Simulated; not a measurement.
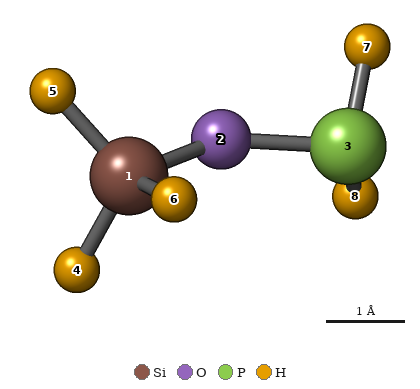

Fig. 1: The input geometry (ball-and-stick view, seen at a tilt; atoms are numbered from 1 in the order of the input). Bond lengths as drawn: H–P 1.41 Å, H–Si 1.48 Å, O–P 1.64 Å and O–Si 1.65 Å.

## SiPH₅O: molecular dynamics (part 1 of 2)

- system: SiPH₅O
- method: UHF/def2-SVP

It belongs to a series of runs on one base structure; here: dynamics from the start. Figures and captions count atoms from 1; the log counts them from 0 in places.

### Input file
```yaml
crystal:
  periodic: [false, false, false]
  atoms:
    - { symbol: Si, position_ang: [-0.773461, 0.927559, -0.526573] }
    - { symbol: O, position_ang: [0.373445, -0.203946, -0.169512] }
    - { symbol: P, position_ang: [0.849553, -1.122731, 1.106586] }
    - { symbol: H, position_ang: [-1.877415, 0.302437, -1.285827] }
    - { symbol: H, position_ang: [-0.152697, 1.98857, -1.34326] }
    - { symbol: H, position_ang: [-1.316135, 1.510987, 0.72214] }
    - { symbol: H, position_ang: [2.248182, -1.054044, 0.918419] }
    - { symbol: H, position_ang: [0.740728, -2.406033, 0.522127] }
magnetization:
  spin_polarized: true
basis:
  gaussian: { orbitals: def2-SVP }
hamiltonian:
  xc: hf
md:
  timestep: 1.0
  n_steps: 100
  ensemble: nve
  temperature: 300.0
  initial_velocities: maxwell_boltzmann
  seed: 42047
```

Hardware: 1 thread of Arm Neoverse V1, 24 GiB of memory available, shared host.

Run as:
```bash
dft run input.yaml --threads 1 --pin off --max-ram 2048MiB --backend cpu --events-out ev --progress --plain --runs-dir out
```

### The program's output
```
Engine: dft, aarch64-unknown-linux-gnu
Functional definition: HF
  exchange = exact_x
  correlation = 0
764 factors; integrals over basis functions are off by at most 4.1e-4 eV
mean field evaluation 1: about -19242.3599 eV, gradient 2.0e1 eV
mean field evaluation 2: about -19242.3605 eV, gradient 2.0e1 eV
mean field evaluation 4: about -19244.3302 eV, gradient 2.0e0 eV
mean field evaluation 8: about -19244.3608 eV, gradient 4.4e-3 eV
mean field -19244.36084880 eV, -707.2172168970 hartree, gradient 2.3e-5 eV, S^2 0.000000; 0 other end points of the search recorded, 0 dependent functions left out
the calculation of the forces begins
reference -19244.36084880 eV, -707.2172168970 hartree; 21, 21 occupied and 54, 54 virtual orbitals, 764 factors
md step     0: t =     0.00 fs  T =   300.0 K  F+E_penalty+E_count = -19244.36084880 eV  E_kin = 0.232668 eV  conserved = -19244.12818080 eV  (31 SCF iters)
these checks for a lower state are left out or cut short: starts, cluster_reference, orbital_swaps, neighbouring_geometries, increment
764 factors; integrals over basis functions are off by at most 4.1e-4 eV
mean field -19244.35047999 eV, -707.2168358505 hartree, gradient 1.0e-5 eV, S^2 0.000000; 0 other end points of the search recorded, 0 dependent functions left out
the calculation of the forces begins
reference -19244.35047999 eV, -707.2168358505 hartree; 21, 21 occupied and 54, 54 virtual orbitals, 764 factors
md step     1: t =     1.00 fs  T =   287.2 K  F+E_penalty+E_count = -19244.35047999 eV  E_kin = 0.222759 eV  conserved = -19244.12772119 eV  (27 SCF iters)
[... from here on the SCF iterations and repeated set-up lines of each step are left out, up to the last step ...]
md step     2: t =     2.00 fs  T =   256.7 K  F+E_penalty+E_count = -19244.32593137 eV  E_kin = 0.199068 eV  conserved = -19244.12686358 eV  (26 SCF iters)
md step     3: t =     3.00 fs  T =   224.4 K  F+E_penalty+E_count = -19244.30022304 eV  E_kin = 0.174028 eV  conserved = -19244.12619524 eV  (26 SCF iters)
md step     4: t =     4.00 fs  T =   203.2 K  F+E_penalty+E_count = -19244.28367289 eV  E_kin = 0.157584 eV  conserved = -19244.12608892 eV  (25 SCF iters)
md step     5: t =     5.00 fs  T =   195.3 K  F+E_penalty+E_count = -19244.27798890 eV  E_kin = 0.151453 eV  conserved = -19244.12653613 eV  (25 SCF iters)
md step     6: t =     6.00 fs  T =   192.4 K  F+E_penalty+E_count = -19244.27636874 eV  E_kin = 0.149201 eV  conserved = -19244.12716776 eV  (25 SCF iters)
md step     7: t =     7.00 fs  T =   182.9 K  F+E_penalty+E_count = -19244.26929953 eV  E_kin = 0.141855 eV  conserved = -19244.12744415 eV  (25 SCF iters)
md step     8: t =     8.00 fs  T =   162.3 K  F+E_penalty+E_count = -19244.25289056 eV  E_kin = 0.125885 eV  conserved = -19244.12700561 eV  (25 SCF iters)
md step     9: t =     9.00 fs  T =   139.1 K  F+E_penalty+E_count = -19244.23402240 eV  E_kin = 0.107914 eV  conserved = -19244.12610811 eV  (24 SCF iters)
md step    10: t =    10.00 fs  T =   129.5 K  F+E_penalty+E_count = -19244.22606728 eV  E_kin = 0.100455 eV  conserved = -19244.12561250 eV  (26 SCF iters)
md step    11: t =    11.00 fs  T =   142.0 K  F+E_penalty+E_count = -19244.23623908 eV  E_kin = 0.110154 eV  conserved = -19244.12608514 eV  (25 SCF iters)
md step    12: t =    12.00 fs  T =   168.2 K  F+E_penalty+E_count = -19244.25755511 eV  E_kin = 0.130484 eV  conserved = -19244.12707111 eV  (26 SCF iters)
md step    13: t =    13.00 fs  T =   190.3 K  F+E_penalty+E_count = -19244.27527050 eV  E_kin = 0.147571 eV  conserved = -19244.12769939 eV  (25 SCF iters)
md step    14: t =    14.00 fs  T =   196.0 K  F+E_penalty+E_count = -19244.27964768 eV  E_kin = 0.152045 eV  conserved = -19244.12760231 eV  (26 SCF iters)
md step    15: t =    15.00 fs  T =   186.8 K  F+E_penalty+E_count = -19244.27191650 eV  E_kin = 0.144911 eV  conserved = -19244.12700523 eV  (26 SCF iters)
md step    16: t =    16.00 fs  T =   173.8 K  F+E_penalty+E_count = -19244.26119328 eV  E_kin = 0.134824 eV  conserved = -19244.12636900 eV  (26 SCF iters)
md step    17: t =    17.00 fs  T =   169.2 K  F+E_penalty+E_count = -19244.25731201 eV  E_kin = 0.131198 eV  conserved = -19244.12611408 eV  (26 SCF iters)
md step    18: t =    18.00 fs  T =   177.6 K  F+E_penalty+E_count = -19244.26417165 eV  E_kin = 0.137743 eV  conserved = -19244.12642838 eV  (25 SCF iters)
md step    19: t =    19.00 fs  T =   193.1 K  F+E_penalty+E_count = -19244.27689194 eV  E_kin = 0.149770 eV  conserved = -19244.12712187 eV  (26 SCF iters)
md step    20: t =    20.00 fs  T =   202.8 K  F+E_penalty+E_count = -19244.28495150 eV  E_kin = 0.157295 eV  conserved = -19244.12765629 eV  (25 SCF iters)
md step    21: t =    21.00 fs  T =   197.3 K  F+E_penalty+E_count = -19244.28053677 eV  E_kin = 0.153054 eV  conserved = -19244.12748285 eV  (26 SCF iters)
md step    22: t =    22.00 fs  T =   180.5 K  F+E_penalty+E_count = -19244.26658762 eV  E_kin = 0.139968 eV  conserved = -19244.12661954 eV  (24 SCF iters)
md step    23: t =    23.00 fs  T =   167.9 K  F+E_penalty+E_count = -19244.25605020 eV  E_kin = 0.130181 eV  conserved = -19244.12586893 eV  (26 SCF iters)
md step    24: t =    24.00 fs  T =   172.8 K  F+E_penalty+E_count = -19244.26000235 eV  E_kin = 0.134002 eV  conserved = -19244.12600079 eV  (34 SCF iters)
md step    25: t =    25.00 fs  T =   193.2 K  F+E_penalty+E_count = -19244.27661761 eV  E_kin = 0.149826 eV  conserved = -19244.12679201 eV  (25 SCF iters)
md step    26: t =    26.00 fs  T =   214.9 K  F+E_penalty+E_count = -19244.29411234 eV  E_kin = 0.166681 eV  conserved = -19244.12743157 eV  (26 SCF iters)
md step    27: t =    27.00 fs  T =   225.5 K  F+E_penalty+E_count = -19244.30243209 eV  E_kin = 0.174924 eV  conserved = -19244.12750832 eV  (25 SCF iters)
md step    28: t =    28.00 fs  T =   222.7 K  F+E_penalty+E_count = -19244.29988892 eV  E_kin = 0.172728 eV  conserved = -19244.12716119 eV  (26 SCF iters)
md step    29: t =    29.00 fs  T =   212.6 K  F+E_penalty+E_count = -19244.29157927 eV  E_kin = 0.164872 eV  conserved = -19244.12670680 eV  (24 SCF iters)
md step    30: t =    30.00 fs  T =   203.8 K  F+E_penalty+E_count = -19244.28450277 eV  E_kin = 0.158076 eV  conserved = -19244.12642666 eV  (24 SCF iters)
md step    31: t =    31.00 fs  T =   201.7 K  F+E_penalty+E_count = -19244.28294707 eV  E_kin = 0.156434 eV  conserved = -19244.12651335 eV  (25 SCF iters)
md step    32: t =    32.00 fs  T =   204.4 K  F+E_penalty+E_count = -19244.28547664 eV  E_kin = 0.158514 eV  conserved = -19244.12696217 eV  (26 SCF iters)
md step    33: t =    33.00 fs  T =   203.5 K  F+E_penalty+E_count = -19244.28526237 eV  E_kin = 0.157811 eV  conserved = -19244.12745173 eV  (25 SCF iters)
md step    34: t =    34.00 fs  T =   190.5 K  F+E_penalty+E_count = -19244.27519252 eV  E_kin = 0.147713 eV  conserved = -19244.12747905 eV  (27 SCF iters)
md step    35: t =    35.00 fs  T =   165.6 K  F+E_penalty+E_count = -19244.25528404 eV  E_kin = 0.128427 eV  conserved = -19244.12685707 eV  (26 SCF iters)
md step    36: t =    36.00 fs  T =   140.4 K  F+E_penalty+E_count = -19244.23500244 eV  E_kin = 0.108895 eV  conserved = -19244.12610726 eV  (26 SCF iters)
md step    37: t =    37.00 fs  T =   128.3 K  F+E_penalty+E_count = -19244.22544749 eV  E_kin = 0.099470 eV  conserved = -19244.12597763 eV  (24 SCF iters)
md step    38: t =    38.00 fs  T =   131.8 K  F+E_penalty+E_count = -19244.22868582 eV  E_kin = 0.102187 eV  conserved = -19244.12649916 eV  (26 SCF iters)
md step    39: t =    39.00 fs  T =   142.0 K  F+E_penalty+E_count = -19244.23715289 eV  E_kin = 0.110115 eV  conserved = -19244.12703816 eV  (26 SCF iters)
md step    40: t =    40.00 fs  T =   148.8 K  F+E_penalty+E_count = -19244.24258952 eV  E_kin = 0.115428 eV  conserved = -19244.12716179 eV  (26 SCF iters)
md step    41: t =    41.00 fs  T =   149.3 K  F+E_penalty+E_count = -19244.24271075 eV  E_kin = 0.115768 eV  conserved = -19244.12694248 eV  (26 SCF iters)
md step    42: t =    42.00 fs  T =   147.0 K  F+E_penalty+E_count = -19244.24063257 eV  E_kin = 0.113996 eV  conserved = -19244.12663694 eV  (26 SCF iters)
md step    43: t =    43.00 fs  T =   147.8 K  F+E_penalty+E_count = -19244.24106144 eV  E_kin = 0.114622 eV  conserved = -19244.12643953 eV  (25 SCF iters)
md step    44: t =    44.00 fs  T =   155.5 K  F+E_penalty+E_count = -19244.24704117 eV  E_kin = 0.120563 eV  conserved = -19244.12647776 eV  (26 SCF iters)
md step    45: t =    45.00 fs  T =   168.9 K  F+E_penalty+E_count = -19244.25781944 eV  E_kin = 0.131007 eV  conserved = -19244.12681211 eV  (24 SCF iters)
md step    46: t =    46.00 fs  T =   181.5 K  F+E_penalty+E_count = -19244.26810507 eV  E_kin = 0.140795 eV  conserved = -19244.12731031 eV  (25 SCF iters)
md step    47: t =    47.00 fs  T =   184.2 K  F+E_penalty+E_count = -19244.27044554 eV  E_kin = 0.142872 eV  conserved = -19244.12757394 eV  (25 SCF iters)
md step    48: t =    48.00 fs  T =   172.9 K  F+E_penalty+E_count = -19244.26129861 eV  E_kin = 0.134064 eV  conserved = -19244.12723414 eV  (25 SCF iters)
md step    49: t =    49.00 fs  T =   154.2 K  F+E_penalty+E_count = -19244.24608299 eV  E_kin = 0.119582 eV  conserved = -19244.12650100 eV  (25 SCF iters)
md step    50: t =    50.00 fs  T =   141.3 K  F+E_penalty+E_count = -19244.23567877 eV  E_kin = 0.109556 eV  conserved = -19244.12612323 eV  (26 SCF iters)
md step    51: t =    51.00 fs  T =   140.9 K  F+E_penalty+E_count = -19244.23569264 eV  E_kin = 0.109245 eV  conserved = -19244.12644767 eV  (34 SCF iters)
md step    52: t =    52.00 fs  T =   147.7 K  F+E_penalty+E_count = -19244.24152199 eV  E_kin = 0.114548 eV  conserved = -19244.12697382 eV  (26 SCF iters)
md step    53: t =    53.00 fs  T =   152.3 K  F+E_penalty+E_count = -19244.24525815 eV  E_kin = 0.118131 eV  conserved = -19244.12712669 eV  (26 SCF iters)
md step    54: t =    54.00 fs  T =   151.2 K  F+E_penalty+E_count = -19244.24415432 eV  E_kin = 0.117269 eV  conserved = -19244.12688509 eV  (24 SCF iters)
md step    55: t =    55.00 fs  T =   148.2 K  F+E_penalty+E_count = -19244.24148239 eV  E_kin = 0.114925 eV  conserved = -19244.12655708 eV  (26 SCF iters)
md step    56: t =    56.00 fs  T =   149.3 K  F+E_penalty+E_count = -19244.24218009 eV  E_kin = 0.115795 eV  conserved = -19244.12638493 eV  (25 SCF iters)
md step    57: t =    57.00 fs  T =   158.0 K  F+E_penalty+E_count = -19244.24897630 eV  E_kin = 0.122528 eV  conserved = -19244.12644808 eV  (25 SCF iters)
md step    58: t =    58.00 fs  T =   173.0 K  F+E_penalty+E_count = -19244.26088446 eV  E_kin = 0.134147 eV  conserved = -19244.12673735 eV  (25 SCF iters)
md step    59: t =    59.00 fs  T =   188.5 K  F+E_penalty+E_count = -19244.27332835 eV  E_kin = 0.146166 eV  conserved = -19244.12716261 eV  (26 SCF iters)
md step    60: t =    60.00 fs  T =   196.4 K  F+E_penalty+E_count = -19244.27981299 eV  E_kin = 0.152339 eV  conserved = -19244.12747434 eV  (27 SCF iters)
md step    61: t =    61.00 fs  T =   191.6 K  F+E_penalty+E_count = -19244.27592137 eV  E_kin = 0.148566 eV  conserved = -19244.12735517 eV  (27 SCF iters)
md step    62: t =    62.00 fs  T =   176.6 K  F+E_penalty+E_count = -19244.26380458 eV  E_kin = 0.136977 eV  conserved = -19244.12682738 eV  (27 SCF iters)
md step    63: t =    63.00 fs  T =   161.1 K  F+E_penalty+E_count = -19244.25137952 eV  E_kin = 0.124937 eV  conserved = -19244.12644240 eV  (26 SCF iters)
md step    64: t =    64.00 fs  T =   151.7 K  F+E_penalty+E_count = -19244.24430352 eV  E_kin = 0.117668 eV  conserved = -19244.12663573 eV  (26 SCF iters)
md step    65: t =    65.00 fs  T =   145.5 K  F+E_penalty+E_count = -19244.23991168 eV  E_kin = 0.112820 eV  conserved = -19244.12709187 eV  (25 SCF iters)
md step    66: t =    66.00 fs  T =   134.6 K  F+E_penalty+E_count = -19244.23158566 eV  E_kin = 0.104365 eV  conserved = -19244.12722056 eV  (26 SCF iters)
md step    67: t =    67.00 fs  T =   116.5 K  F+E_penalty+E_count = -19244.21721985 eV  E_kin = 0.090318 eV  conserved = -19244.12690229 eV  (26 SCF iters)
md step    68: t =    68.00 fs  T =    96.6 K  F+E_penalty+E_count = -19244.20133996 eV  E_kin = 0.074885 eV  conserved = -19244.12645486 eV  (25 SCF iters)
md step    69: t =    69.00 fs  T =    83.1 K  F+E_penalty+E_count = -19244.19067604 eV  E_kin = 0.064475 eV  conserved = -19244.12620076 eV  (25 SCF iters)
md step    70: t =    70.00 fs  T =    81.2 K  F+E_penalty+E_count = -19244.18922500 eV  E_kin = 0.062981 eV  conserved = -19244.12624441 eV  (26 SCF iters)
md step    71: t =    71.00 fs  T =    90.1 K  F+E_penalty+E_count = -19244.19641435 eV  E_kin = 0.069900 eV  conserved = -19244.12651441 eV  (26 SCF iters)
md step    72: t =    72.00 fs  T =   104.7 K  F+E_penalty+E_count = -19244.20807507 eV  E_kin = 0.081205 eV  conserved = -19244.12686968 eV  (26 SCF iters)
md step    73: t =    73.00 fs  T =   118.1 K  F+E_penalty+E_count = -19244.21874744 eV  E_kin = 0.091623 eV  conserved = -19244.12712435 eV  (26 SCF iters)
md step    74: t =    74.00 fs  T =   126.0 K  F+E_penalty+E_count = -19244.22474792 eV  E_kin = 0.097683 eV  conserved = -19244.12706459 eV  (25 SCF iters)
md step    75: t =    75.00 fs  T =   129.7 K  F+E_penalty+E_count = -19244.22729288 eV  E_kin = 0.100622 eV  conserved = -19244.12667132 eV  (26 SCF iters)
md step    76: t =    76.00 fs  T =   136.6 K  F+E_penalty+E_count = -19244.23230784 eV  E_kin = 0.105943 eV  conserved = -19244.12636516 eV  (26 SCF iters)
md step    77: t =    77.00 fs  T =   151.5 K  F+E_penalty+E_count = -19244.24410875 eV  E_kin = 0.117493 eV  conserved = -19244.12661540 eV  (26 SCF iters)
md step    78: t =    78.00 fs  T =   169.8 K  F+E_penalty+E_count = -19244.25891561 eV  E_kin = 0.131694 eV  conserved = -19244.12722114 eV  (34 SCF iters)
md step    79: t =    79.00 fs  T =   180.9 K  F+E_penalty+E_count = -19244.26778574 eV  E_kin = 0.140263 eV  conserved = -19244.12752304 eV  (26 SCF iters)
md step    80: t =    80.00 fs  T =   178.9 K  F+E_penalty+E_count = -19244.26602934 eV  E_kin = 0.138783 eV  conserved = -19244.12724594 eV  (26 SCF iters)
md step    81: t =    81.00 fs  T =   168.7 K  F+E_penalty+E_count = -19244.25749647 eV  E_kin = 0.130806 eV  conserved = -19244.12668998 eV  (24 SCF iters)
md step    82: t =    82.00 fs  T =   160.1 K  F+E_penalty+E_count = -19244.25044982 eV  E_kin = 0.124149 eV  conserved = -19244.12630079 eV  (25 SCF iters)
md step    83: t =    83.00 fs  T =   160.6 K  F+E_penalty+E_count = -19244.25084197 eV  E_kin = 0.124528 eV  conserved = -19244.12631362 eV  (26 SCF iters)
md step    84: t =    84.00 fs  T =   170.0 K  F+E_penalty+E_count = -19244.25852570 eV  E_kin = 0.131845 eV  conserved = -19244.12668064 eV  (25 SCF iters)
md step    85: t =    85.00 fs  T =   181.5 K  F+E_penalty+E_count = -19244.26788420 eV  E_kin = 0.140730 eV  conserved = -19244.12715373 eV  (26 SCF iters)
md step    86: t =    86.00 fs  T =   186.1 K  F+E_penalty+E_count = -19244.27172353 eV  E_kin = 0.144310 eV  conserved = -19244.12741388 eV  (26 SCF iters)
md step    87: t =    87.00 fs  T =   179.3 K  F+E_penalty+E_count = -19244.26629597 eV  E_kin = 0.139070 eV  conserved = -19244.12722635 eV  (24 SCF iters)
md step    88: t =    88.00 fs  T =   165.2 K  F+E_penalty+E_count = -19244.25478673 eV  E_kin = 0.128132 eV  conserved = -19244.12665487 eV  (26 SCF iters)
md step    89: t =    89.00 fs  T =   154.4 K  F+E_penalty+E_count = -19244.24596472 eV  E_kin = 0.119775 eV  conserved = -19244.12618987 eV  (26 SCF iters)
md step    90: t =    90.00 fs  T =   155.1 K  F+E_penalty+E_count = -19244.24667447 eV  E_kin = 0.120305 eV  conserved = -19244.12636958 eV  (27 SCF iters)
md step    91: t =    91.00 fs  T =   163.9 K  F+E_penalty+E_count = -19244.25417439 eV  E_kin = 0.127097 eV  conserved = -19244.12707750 eV  (25 SCF iters)
md step    92: t =    92.00 fs  T =   168.1 K  F+E_penalty+E_count = -19244.25795819 eV  E_kin = 0.130355 eV  conserved = -19244.12760316 eV  (25 SCF iters)
md step    93: t =    93.00 fs  T =   158.0 K  F+E_penalty+E_count = -19244.25001852 eV  E_kin = 0.122539 eV  conserved = -19244.12747905 eV  (25 SCF iters)
md step    94: t =    94.00 fs  T =   135.5 K  F+E_penalty+E_count = -19244.23194918 eV  E_kin = 0.105081 eV  conserved = -19244.12686856 eV  (25 SCF iters)
md step    95: t =    95.00 fs  T =   111.7 K  F+E_penalty+E_count = -19244.21289069 eV  E_kin = 0.086650 eV  conserved = -19244.12624097 eV  (25 SCF iters)
md step    96: t =    96.00 fs  T =    98.7 K  F+E_penalty+E_count = -19244.20249377 eV  E_kin = 0.076521 eV  conserved = -19244.12597319 eV  (26 SCF iters)
md step    97: t =    97.00 fs  T =   101.6 K  F+E_penalty+E_count = -19244.20495145 eV  E_kin = 0.078767 eV  conserved = -19244.12618493 eV  (27 SCF iters)
md step    98: t =    98.00 fs  T =   116.4 K  F+E_penalty+E_count = -19244.21701094 eV  E_kin = 0.090281 eV  conserved = -19244.12672954 eV  (26 SCF iters)
md step    99: t =    99.00 fs  T =   132.9 K  F+E_penalty+E_count = -19244.23029952 eV  E_kin = 0.103041 eV  conserved = -19244.12725873 eV  (25 SCF iters)
these checks for a lower state are left out or cut short: starts, cluster_reference, orbital_swaps, neighbouring_geometries, increment
764 factors; integrals over basis functions are off by at most 4.5e-4 eV
mean field evaluation 544: about -19244.2369 eV, gradient 8.4e-3 eV
mean field -19244.23685147 eV, -707.2126600794 hartree, gradient 2.3e-5 eV, S^2 0.000000; 0 other end points of the search recorded, 0 dependent functions left out
the calculation of the forces begins
reference -19244.23685147 eV, -707.2126600794 hartree; 21, 21 occupied and 54, 54 virtual orbitals, 764 factors
764 factors; integrals over basis functions are off by at most 4.5e-4 eV
mean field -19244.23685147 eV, -707.2126600794 hartree, gradient 2.3e-5 eV, S^2 0.000000; 1 other end points of the search recorded, 0 dependent functions left out
the calculation of the forces begins
reference -19244.23685147 eV, -707.2126600794 hartree; 21, 21 occupied and 54, 54 virtual orbitals, 764 factors
md step   100: t =   100.00 fs  T =   141.2 K  F+E_penalty+E_count = -19244.23685147 eV  E_kin = 0.109477 eV  conserved = -19244.12737470 eV  (34 SCF iters)
```

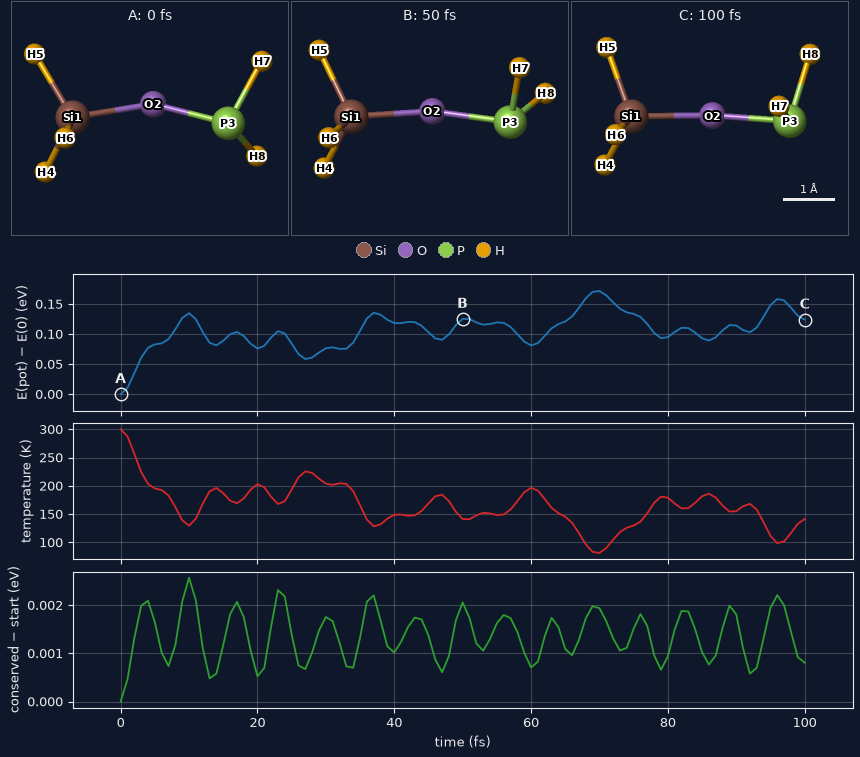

Fig. 2: Frames of the molecular dynamics (ball-and-stick, seen at a tilt) above the curves, on which the letters mark them. The trajectory kept here has 101 frames over 100 fs. The temperature starts at 300 K, ranges from 81 to 300 K and averages 147 K over the second half. The potential energy ends 0.124 eV above its first value. The conserved quantity stays within 0.0026 eV. After an unweighted best fit of the last frame on the first, the root-mean-square displacement is 0.80 Å, and H8 has moved furthest (1.33 Å).

Time and hardware: the run behind this (8 atoms in its input) took 1.9 min of wall time on one thread of Arm Neoverse V1. The machine was shared, so the time is rough. The program was a development build.
